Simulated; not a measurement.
## Surface bands of Cu(111), 9 layers, H below

Wanted: the surface levels of Cu(111), 9 layers, H below, and its levels against the vacuum.

Calculated with an electronic-structure code; plane-wave DFT, PBE, built-in PAW, in the first sound run; inputs show where later runs differ.

## Step 1: The starting structure

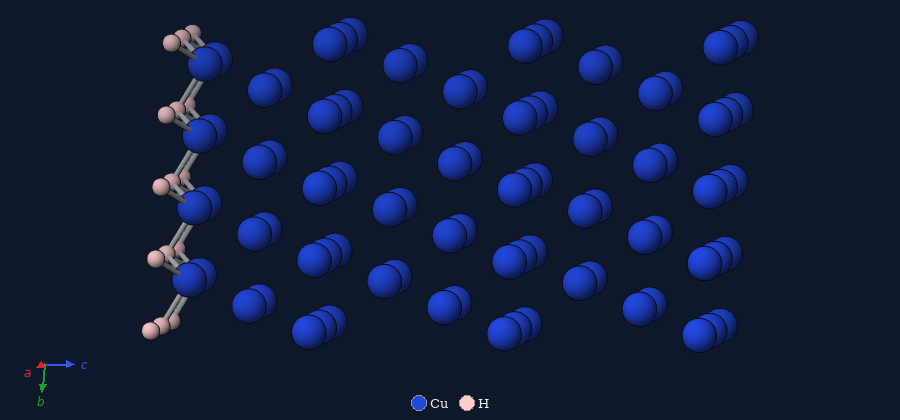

The starting structure, seen from the side, with the c axis across the page (copper blue, hydrogen pink). 2×4×1 cells are drawn. Bonds to atoms that aren't drawn are left out. Some periodic images of atoms are drawn too.

The cell holds 10 atoms: 9 Cu and 1 H. Its edges and angles: a = 2.553 Å, b = 2.553 Å, c = 35.574 Å, α = 90.0°, β = 90.0°, γ = 60.0°. Vacuum lies along c.

## Step 2: Relaxing the slab

The structure is relaxed first, because levels and dipoles at a surface follow the positions of the outer atoms.

The input, input.yaml:

```yaml
crystal:
  lattice:
    - [2.5526554801, 0.0, 0.0]
    - [1.27632774, 2.2106644929, 0.0]
    - [0.0, 0.0, 35.5738757742]
  atoms:
    - { symbol: Cu, position: [0.3333333333, 0.3333333333, 0.2782941072] }
    - { symbol: Cu, position: [0.6666666667, 0.6666666667, 0.3368830135] }
    - { symbol: Cu, position: [0.0, 0.0, 0.3954719197] }
    - { symbol: Cu, position: [0.3333333333, 0.3333333333, 0.4540608259] }
    - { symbol: Cu, position: [0.6666666667, 0.6666666667, 0.5126497321] }
    - { symbol: Cu, position: [0.0, 0.0, 0.5712386384] }
    - { symbol: Cu, position: [0.3333333333, 0.3333333333, 0.6298275446] }
    - { symbol: Cu, position: [0.6666666667, 0.6666666667, 0.6884164508] }
    - { symbol: Cu, position: [0.0, 0.0, 0.747005357] }
    - { symbol: H, position: [0.0, 0.0, 0.252994643] }
kpoints:
  mp_grid: { grid: [18, 18, 1] }
hamiltonian:
  xc: pbe
scf:
  occupations: { method: fermi_dirac, width: 0.1 }
  convergence: { dr2_threshold: 1.0e-08 }
efield:
  axis: 3
  dipole_correction: true
  ramp_position: 0.97
  ramp_width: 0.06
relax:
  f_tol: 0.01
  max_steps: 60
  constraints: [{ sites: [2, 3, 4, 5] }]
output:
  write_potential: true
  write_density: true
  volumetric_format: npy
```

Run with:

```
$ dft run input.yaml --threads 4 --pin off --max-ram 12288MiB --backend cpu --events-out ev --progress --plain --runs-dir out
```

Numbers of over 12 decimals in the logs are rounded to 6 here.

Log:

```text
Engine: dft, aarch64-unknown-linux-gnu
Pseudopotentials: kind: paw
Pseudopotential: Cu, paw, valence charge 19, recommended cutoff 420 eV (normal), Cu.paw
Pseudopotential: H, paw, valence charge 1, recommended cutoff 420 eV (normal), H.paw
Functional definition: PBE
  parameter kappa = 0.804
  parameter beta = 0.066725
  exchange = pbe_x(kappa = kappa, mu = beta*pi^2/3)
  correlation = pbe_c(beta = beta)
Crystal: 10 atoms, lattice volume = 200.746 Å³
Basis set: ecut = 420 eV, 3989 PW (Γ), exchange–correlation on 36×36×480 points (8 copies of the dense FFT grid, shifted against one another)
Bands: 104, of which v1, the nominal top of the filled ones, is band 86 counted from 1 (85 counted from 0)
Symmetry: 6 space group operations
Space group: P3m1 (ITA 156), of the structure as read, at distance tolerance 5.9e-5 Å
k-points: 37 of 324 (time reversal used)
Non-local potential: Cu, projectors of the file, l = 0: 3, l = 1: 2, l = 2: 3, l = 3: 1
Non-local potential: H, projectors of the file, l = 0: 2, l = 1: 1
PAW form: soft (Blöchl's): semilocal exchange-correlation on the pseudo side does not see the compensation charge
PAW one-centre angular grid: Cu, 590 points (default); XC on 64 Gauss nodes
PAW one-centre angular grid: H, 110 points (default); XC on 64 Gauss nodes
Initial density: superposition of atomic densities (neutral atoms: chi_scale 0, normalization atom), corrected by the library's trained network
Initial wavefunctions: pseudopotential atomic-orbital guess
Functional: x = pbe(κ = 0.804, μ = 0.219515), c = pbe(β = 0.066725)
SCF iter   1: F=—  HF=-59641.710447 eV  |F-HF|=—  |Δ(HF+E_count)|=         —  Δρ=7.78e-3  dr2=2.15e0  ethr=1.77e-3  p=-0.017 e·Å  D=-1.58e-2 V/Å  ΔV_dip=0.56 eV  dr2_dipole=1.21e0  V_vac-E_F(+/−)=4.79/4.23 eV  ⟨swp⟩=6.7  Hψ=15325  notcnv=0  defer=163
efield: sawtooth ramp at fractional position 0.9700 (set: `efield.ramp_position`, or a place that a band, a saddle search or an elastic batch's reference lends), width 0.0600; the density the first Hamiltonian is built on has a dipole p = -0.017 e·Å; the dipole correction subtracts the counter field D = -1.58e-2 V/Å, which shifts the + side's vacuum level by +0.56 eV against the − side's; the planar-averaged density in the ramp window peaks in size at 5.9e-5 e/Å³
preconditioner: auto → LDOS  [metal: Δε(μ)=0.044 eV  Ē_g=9.350 eV  σ=0.100 eV  W_gap=0.11  n_scr=30 (ndim 8)  ℏωp=26.2 eV  f_vac=0.445  D(μ)=2.83/eV (n_scr^D=18)  β→1.0]
SCF iter   2: F=—  HF=-59641.668555 eV  |F-HF|=—  |Δ(HF+E_count)|=   4.19e-2  Δρ=3.71e-3  dr2=3.43e-2  ethr=1.25e-3  p=0.003 e·Å  D=2.31e-3 V/Å  ΔV_dip=-0.08 eV  dr2_dipole=7.70e-3  V_vac-E_F(+/−)=4.84/4.92 eV  ⟨swp⟩=2.4  Hψ=4710  notcnv=0  defer=230
SCF iter   3: F=—  HF=-59641.673659 eV  |F-HF|=—  |Δ(HF+E_count)|=   5.10e-3  Δρ=4.54e-3  dr2=2.62e-2  ethr=2.00e-5  p=0.003 e·Å  D=2.46e-3 V/Å  ΔV_dip=-0.09 eV  dr2_dipole=2.02e-3  V_vac-E_F(+/−)=4.79/4.87 eV  ⟨swp⟩=2.1  Hψ=7019  notcnv=0  defer=224
SCF iter   4: F=—  HF=-59641.668467 eV  |F-HF|=—  |Δ(HF+E_count)|=   5.19e-3  Δρ=5.05e-4  dr2=4.17e-4  ethr=1.52e-5  p=0.002 e·Å  D=1.60e-3 V/Å  ΔV_dip=-0.06 eV  dr2_dipole=5.33e-5  V_vac-E_F(+/−)=4.80/4.86 eV  ⟨swp⟩=2.0  Hψ=5317  notcnv=0  defer=224
SCF iter   5: F=—  HF=-59641.668597 eV  |F-HF|=—  |Δ(HF+E_count)|=   1.31e-4  Δρ=3.42e-4  dr2=1.45e-4  ethr=2.42e-7  p=0.002 e·Å  D=1.59e-3 V/Å  ΔV_dip=-0.06 eV  dr2_dipole=1.27e-6  V_vac-E_F(+/−)=4.81/4.87 eV  ⟨swp⟩=2.9  Hψ=7060  notcnv=0  defer=224
SCF iter   6: F=—  HF=-59641.668637 eV  |F-HF|=—  |Δ(HF+E_count)|=   3.98e-5  Δρ=1.01e-4  dr2=1.67e-5  ethr=8.42e-8  p=0.002 e·Å  D=1.65e-3 V/Å  ΔV_dip=-0.06 eV  dr2_dipole=2.80e-6  V_vac-E_F(+/−)=4.81/4.87 eV  ⟨swp⟩=2.0  Hψ=5540  notcnv=0  defer=224
SCF iter   7: F=—  HF=-59641.668623 eV  |F-HF|=—  |Δ(HF+E_count)|=   1.38e-5  Δρ=4.13e-5  dr2=2.99e-6  ethr=9.70e-9  p=0.002 e·Å  D=1.68e-3 V/Å  ΔV_dip=-0.06 eV  dr2_dipole=2.74e-7  V_vac-E_F(+/−)=4.81/4.87 eV  ⟨swp⟩=2.0  Hψ=5527  notcnv=0  defer=224
SCF iter   8: F=—  HF=-59641.668586 eV  |F-HF|=—  |Δ(HF+E_count)|=   3.70e-5  Δρ=2.43e-5  dr2=1.39e-6  ethr=1.74e-9  p=0.002 e·Å  D=1.69e-3 V/Å  ΔV_dip=-0.06 eV  dr2_dipole=3.93e-8  V_vac-E_F(+/−)=4.81/4.87 eV  ⟨swp⟩=2.2  Hψ=5619  notcnv=0  defer=220
SCF iter   9: F=—  HF=-59641.668588 eV  |F-HF|=—  |Δ(HF+E_count)|=   1.33e-6  Δρ=7.12e-6  dr2=1.32e-7  ethr=8.09e-10  p=0.002 e·Å  D=1.69e-3 V/Å  ΔV_dip=-0.06 eV  dr2_dipole=1.33e-8  V_vac-E_F(+/−)=4.81/4.87 eV  ⟨swp⟩=2.0  Hψ=5291  notcnv=0  defer=220
SCF iter  10: F=—  HF=-59641.668588 eV  |F-HF|=—  |Δ(HF+E_count)|=   8.89e-8  Δρ=4.47e-6  dr2=4.13e-8  ethr=7.66e-11  p=0.002 e·Å  D=1.68e-3 V/Å  ΔV_dip=-0.06 eV  dr2_dipole=5.92e-9  V_vac-E_F(+/−)=4.81/4.87 eV  ⟨swp⟩=2.0  Hψ=5469  notcnv=0  defer=220
SCF iter  11: F=—  HF=-59641.668588 eV  |F-HF|=—  |Δ(HF+E_count)|=   1.12e-7  Δρ=1.88e-6  dr2=1.84e-8  ethr=2.40e-11  p=0.002 e·Å  D=1.68e-3 V/Å  ΔV_dip=-0.06 eV  dr2_dipole=5.71e-9  V_vac-E_F(+/−)=4.81/4.87 eV  ⟨swp⟩=2.0  Hψ=5312  notcnv=0  defer=220
SCF iter  12: F=-59641.668588 eV  HF=-59641.668588 eV  |F-HF|=6.06e-9  |Δ(HF+E_count)|=   6.75e-8  Δρ=1.66e-6  dr2=8.19e-9  ethr=5.81e-12  p=0.002 e·Å  D=1.68e-3 V/Å  ΔV_dip=-0.06 eV  dr2_dipole=1.62e-9  V_vac-E_F(+/−)=4.81/4.87 eV  ⟨swp⟩=8.6  Hψ=24018  notcnv=0
SCF 1 converged in 12 iterations: F = -59641.668588 eV  dr2 = 8.19e-9
  greatest PAW one-centre occupation: 1.000 electrons in one spin orbital (limit 2), on the Cu atom at site 8 (counted from 0), in its partial waves of l = 0
relax step   1: F+E_penalty+E_count = -59641.66858783 eV  Δ(F+E_penalty+E_count) = +0.000e0 eV  max|allowed force component| = 5.161e-1 eV/Å  Δτ_max = 0.0000 Å  (12 SCF iters, accepted)
Initial density: handed on by an earlier stage of this run
Initial wavefunctions: those handed on with the density
iter 1 solved again at ethr=6.19e-6 eV; its pass at ethr=3.10e-3 eV (dr2=1.07e-2 eV) is discarded
SCF iter   1: F=—  HF=-59641.684988 eV  |F-HF|=—  |Δ(HF+E_count)|=         —  Δρ=2.76e-3  dr2=8.95e-3  ethr=6.19e-6  p=0.002 e·Å  D=1.68e-3 V/Å  ΔV_dip=-0.06 eV  dr2_dipole=1.42e-3  V_vac-E_F(+/−)=4.81/4.87 eV  ⟨swp⟩=2.8  Hψ=13456  notcnv=0  defer=277
[...]
SCF iter  10: F=—  HF=-59641.689745 eV  |F-HF|=—  |Δ(HF+E_count)|=   1.39e-7  Δρ=2.98e-6  dr2=2.51e-8  ethr=4.37e-11  p=0.000 e·Å  D=4.20e-4 V/Å  ΔV_dip=-0.01 eV  dr2_dipole=2.39e-9  V_vac-E_F(+/−)=4.82/4.83 eV  ⟨swp⟩=2.0  Hψ=5384  notcnv=0  defer=278
SCF iter  11: F=-59641.689745 eV  HF=-59641.689745 eV  |F-HF|=2.22e-8  |Δ(HF+E_count)|=   3.88e-8  Δρ=1.26e-6  dr2=6.15e-9  ethr=5.81e-12  p=0.000 e·Å  D=4.19e-4 V/Å  ΔV_dip=-0.01 eV  dr2_dipole=1.09e-10  V_vac-E_F(+/−)=4.82/4.83 eV  ⟨swp⟩=8.7  Hψ=24589  notcnv=0
SCF 3 converged in 11 iterations: F = -59641.689745 eV  dr2 = 6.15e-9
relax step   3: F+E_penalty+E_count = -59641.68974547 eV  Δ(F+E_penalty+E_count) = -8.252e-3 eV  max|allowed force component| = 2.422e-2 eV/Å  Δτ_max = 0.0653 Å  (11 SCF iters, accepted)
SCF iter   1: F=—  HF=-59641.689966 eV  |F-HF|=—  |Δ(HF+E_count)|=         —  Δρ=4.90e-4  dr2=2.44e-4  ethr=2.79e-6  p=0.000 e·Å  D=4.19e-4 V/Å  ΔV_dip=-0.01 eV  dr2_dipole=1.60e-5  V_vac-E_F(+/−)=4.82/4.83 eV  ⟨swp⟩=4.1  Hψ=7541  notcnv=0  defer=278
efield: sawtooth ramp at fractional position 0.9700 (set: `efield.ramp_position`, or a place that a band, a saddle search or an elastic batch's reference lends), width 0.0600; the density the first Hamiltonian is built on has a dipole p = 0.000 e·Å; the dipole correction subtracts the counter field D = 4.19e-4 V/Å, which shifts the + side's vacuum level by -0.01 eV against the − side's; the planar-averaged density in the ramp window peaks in size at 5.3e-5 e/Å³
preconditioner: auto → LDOS  [metal: Δε(μ)=0.050 eV  Ē_g=9.439 eV  σ=0.100 eV  W_gap=0.12  n_scr=30 (ndim 8)  ℏωp=26.2 eV  f_vac=0.442  D(μ)=2.76/eV (n_scr^D=16)  β→1.0]
SCF iter   2: F=—  HF=-59641.689883 eV  |F-HF|=—  |Δ(HF+E_count)|=   8.33e-5  Δρ=1.53e-4  dr2=1.05e-4  ethr=1.42e-7  p=0.000 e·Å  D=2.98e-4 V/Å  ΔV_dip=-0.01 eV  dr2_dipole=2.47e-5  V_vac-E_F(+/−)=4.82/4.83 eV  ⟨swp⟩=2.6  Hψ=7827  notcnv=0  defer=278
SCF iter   3: F=—  HF=-59641.689869 eV  |F-HF|=—  |Δ(HF+E_count)|=   1.43e-5  Δρ=1.63e-4  dr2=4.83e-5  ethr=6.09e-8  p=0.000 e·Å  D=4.25e-4 V/Å  ΔV_dip=-0.02 eV  dr2_dipole=1.01e-5  V_vac-E_F(+/−)=4.82/4.83 eV  ⟨swp⟩=2.5  Hψ=6802  notcnv=0  defer=278
SCF iter   4: F=—  HF=-59641.689849 eV  |F-HF|=—  |Δ(HF+E_count)|=   1.97e-5  Δρ=8.67e-5  dr2=8.64e-6  ethr=2.81e-8  p=0.000 e·Å  D=3.91e-4 V/Å  ΔV_dip=-0.01 eV  dr2_dipole=1.32e-7  V_vac-E_F(+/−)=4.82/4.83 eV  ⟨swp⟩=2.4  Hψ=6824  notcnv=0  defer=278
SCF iter   5: F=—  HF=-59641.689802 eV  |F-HF|=—  |Δ(HF+E_count)|=   4.72e-5  Δρ=2.31e-5  dr2=7.19e-7  ethr=5.03e-9  p=0.000 e·Å  D=3.71e-4 V/Å  ΔV_dip=-0.01 eV  dr2_dipole=4.30e-9  V_vac-E_F(+/−)=4.82/4.83 eV  ⟨swp⟩=2.9  Hψ=6879  notcnv=0  defer=278
SCF iter   6: F=—  HF=-59641.689802 eV  |F-HF|=—  |Δ(HF+E_count)|=   1.20e-8  Δρ=6.69e-6  dr2=8.80e-8  ethr=4.18e-10  p=0.000 e·Å  D=3.72e-4 V/Å  ΔV_dip=-0.01 eV  dr2_dipole=4.05e-9  V_vac-E_F(+/−)=4.82/4.83 eV  ⟨swp⟩=2.6  Hψ=6459  notcnv=0  defer=278
SCF iter   7: F=—  HF=-59641.689802 eV  |F-HF|=—  |Δ(HF+E_count)|=   2.69e-8  Δρ=2.59e-6  dr2=1.29e-8  ethr=5.11e-11  p=0.000 e·Å  D=3.71e-4 V/Å  ΔV_dip=-0.01 eV  dr2_dipole=2.13e-9  V_vac-E_F(+/−)=4.82/4.83 eV  ⟨swp⟩=2.3  Hψ=5518  notcnv=0  defer=278
SCF iter   8: F=-59641.689802 eV  HF=-59641.689802 eV  |F-HF|=9.50e-9  |Δ(HF+E_count)|=   3.90e-8  Δρ=2.34e-6  dr2=9.25e-9  ethr=5.81e-12  p=0.000 e·Å  D=3.69e-4 V/Å  ΔV_dip=-0.01 eV  dr2_dipole=1.94e-9  V_vac-E_F(+/−)=4.82/4.83 eV  ⟨swp⟩=9.2  Hψ=26204  notcnv=0
SCF 4 converged in 8 iterations: F = -59641.689802 eV  dr2 = 9.25e-9
relax step   4: F+E_penalty+E_count = -59641.68980183 eV  Δ(F+E_penalty+E_count) = -5.636e-5 eV  max|allowed force component| = 3.018e-3 eV/Å  Δτ_max = 0.0074 Å  (8 SCF iters, accepted)
NSCF: frozen V_eff on 37 k-points
the band table was solved once a step of the walk had ended and its energy, with any forces and stress, was formed, with the checks that follow a solve (19834 applications of the Hamiltonian). They found nothing against the state; the energy, forces and stress were not computed again (output.eigenvalues in the input reference)
WARN: The output density's exchange-correlation potential varies sharply where the density is thin. Do not read a vacuum level from v_tot or v_xc, or from such a field of the output density. On a cell that repeats whose density bears no net charge and no dipole along the vacuum's axis use v_es (v_loc + v_h of the components); under efield.dipole_correction with no amplitude use v_es + v_field, which holds any externa [...]
SCF converged after 8 iterations
Free energy (F): -59641.689802 eV
Harris-Foulkes:  -59641.689802 eV  (|F-HF|=9.50e-9)
Internal energy: -59641.597539 eV  (E = F + TS)
E sigma→0 (E₀):  -59641.643670 eV
Entropy (-TS):   -0.092263 eV (-9.226 meV/atom)
Fermi energy:    6.739704 eV
Dipole field:    D = 0.000310 V/Å  (p = 0.000344 e·Å, saw-weighted, corrected)
Work function:   Φ+ = 4.8170 eV   Φ− = 4.8279 eV
Levels:          The Fermi level and band energies are counted from a zero that moves with the ramp; work functions are not
--- Per-component energies (eV) ---
  E_band       = -4947.550988
  E_kinetic    = 2711.806598
  E_local      = -655921.908364  (includes V_loc(G=0)·N_el)
  E_nonlocal   = 3510.843846
  E_hartree    = 324935.257778
  E_xc         = -814.078601
  E_vxc        = -1050.489072  (∫ρ·V_xc dr)
  E_paw        = -14967.018512  (= ΣΔE_a)
  E_vpaw       = -4068.291329  (= ΣTr[D̂ρ^β])
  E_aug_tail   = 0.001572  (compensation charges beyond the density's cutoff)
  E_efield     = 0.000000  (sawtooth field / dipole correction)
  E_vefield    = -0.020777  (∫n·V_field dr)
  E_ewald      = 280903.498143
  E_smearing   = -0.092263  (= −TS)
  E_closure    = -0.000000  (closes the sum)
  Σ components = -59641.689802   (vs F -59641.689802, Δ=0.00e0)
--- Forces (eV/Å), atoms counted from 1 ---
  atom   1  Cu     0.00000000    -0.00000000     0.00106401
  atom   2  Cu     0.00000000     0.00000000    -0.00301836
  atom   3  Cu    -0.00000000     0.00000000    -0.07634137
  atom   4  Cu     0.00000000     0.00000000     0.00458241
  atom   5  Cu     0.00000000    -0.00000000    -0.01134900
  atom   6  Cu     0.00000000    -0.00000000     0.08342802
  atom   7  Cu     0.00000000     0.00000000    -0.00012755
  atom   8  Cu    -0.00000000     0.00000000    -0.00036217
  atom   9  Cu    -0.00000000     0.00000000    -0.00001949
  atom  10  H      0.00000000     0.00000000     0.00215602
  max |Σ_I F_I| component: 1.25e-5 eV/Å
--- Band table (eV; the first three rows and the last of 37) ---
  k-point 0: bands = [... 82 lower, 4.8226, 4.9670, 4.9670, 5.0865, 5.0865, 5.0910, 5.1607, 5.1607, ... 14 higher]
  k-point 1: bands = [... 82 lower, 4.8253, 4.9113, 4.9690, 5.0062, 5.0889, 5.1621, 5.2142, 5.6883, ... 14 higher]
  k-point 2: bands = [... 82 lower, 4.8312, 4.9144, 4.9738, 5.0950, 5.1663, 5.2101, 5.6593, 6.3402, ... 14 higher]
  k-point 36: bands = [... 82 lower, 10.0441, 10.0511, 10.0600, 10.1831, 10.1942, 10.2174, 10.4923, 10.5452, ... 14 higher]
--- Relaxed structure (4 steps of the walk, 4 accepted, 0 SCFs on fresh bases) ---
  F+E_penalty+E_count = -59641.68980183 eV   max|allowed force component| = 3.018e-3 eV/Å
  atoms:
    - { symbol: Cu, position: [0.333333, 0.333333, 0.275140] }
    - { symbol: Cu, position: [0.666667, 0.666667, 0.336469] }
    - { symbol: Cu, position: [0.0, 0.0, 0.3954719197] }
    - { symbol: Cu, position: [0.333333, 0.333333, 0.4540608259] }
    - { symbol: Cu, position: [0.666667, 0.666667, 0.5126497321] }
    - { symbol: Cu, position: [0.0, 0.0, 0.5712386384] }
    - { symbol: Cu, position: [0.333333, 0.333333, 0.630303] }
    - { symbol: Cu, position: [0.666667, 0.666667, 0.689185] }
    - { symbol: Cu, position: [1.2528237404275823e-18, 0, 0.747815] }
    - { symbol: H, position: [-2.5238591150107528e-18, 0, 0.251363] }
```

Elapsed: 2 min, on 4 threads of Arm Neoverse V1, shared host; peak memory 1.1 GiB; 7.9 min of CPU time.

The steps of the relaxation:

```csv
step,energy less that of the first step (eV),largest force component (eV/Å)
1,0.0000,0.5161
2,-0.0129,0.3103
3,-0.0212,0.0242
4,-0.0212,0.0030
```

The run keeps the 6 symmetry operations that it works with, so distortions that break them were not tested.

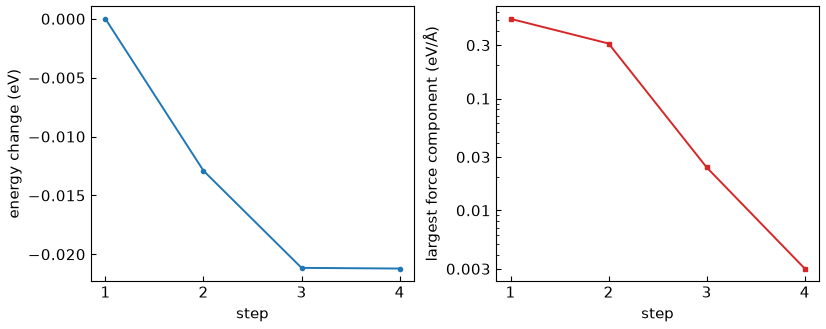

Energy and largest force along the relaxation.

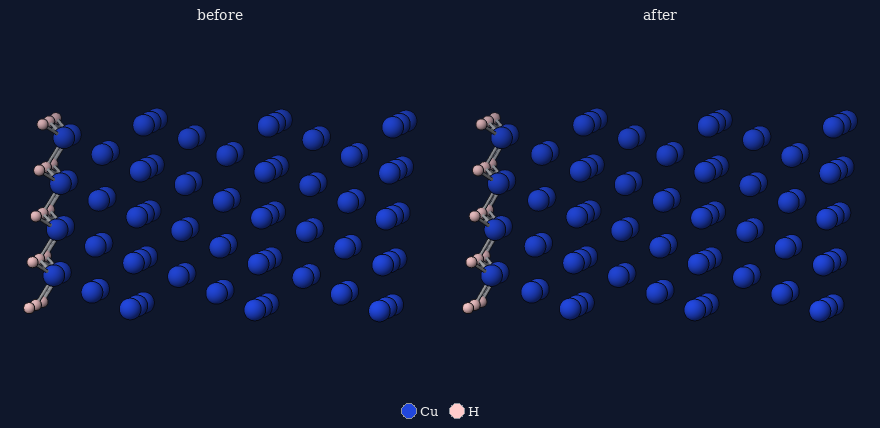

The structure before and after the relaxation, drawn at the same scale. Bonds to atoms that aren't drawn are left out.

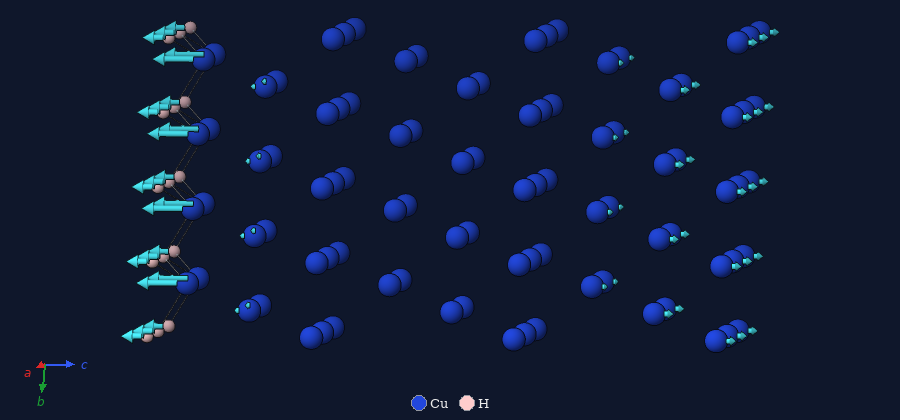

Displacements in the relaxation, exaggerated; the longest in the cell stands for 0.11 Å. Bonds to atoms that aren't drawn are left out. 2×4×1 cells are drawn. Some periodic images of atoms are drawn too.

The atoms that moved most (Å):

```csv
atom,dx,dy,dz,length
Cu1,0.000,0.000,-0.112,0.112
H10,0.000,0.000,-0.058,0.058
Cu9,0.000,0.000,0.029,0.029
Cu8,0.000,0.000,0.027,0.027
Cu7,0.000,0.000,0.017,0.017
Cu2,0.000,0.000,-0.015,0.015
```

This step gave:

```
energy at zero smearing   : -59641.6437 eV
work function, upper face : 4.817 eV
```

The relaxation took 4 steps and lowered the energy by 0.021 eV; the largest force on the free atoms ends at 0.0030 eV/Å.

The work function of the upper face is 4.82 eV.

[end of part 1 of 3]

[Logs are printed without paths, hosts, clocks, repeated set-up lines and the standing remarks that a program may print on its own settings, such as how far it seeks lower states.]

[Hosts, paths, dates, database ids (printed as entryN), source tags and the programs' standing remarks are cut or masked in the printed files.]

[Maps of the electrostatic potential energy from the program leave out the sawtooth potential of an applied field or a dipole correction, so their vacuum need not be flat; planar profiles and work functions include it.]
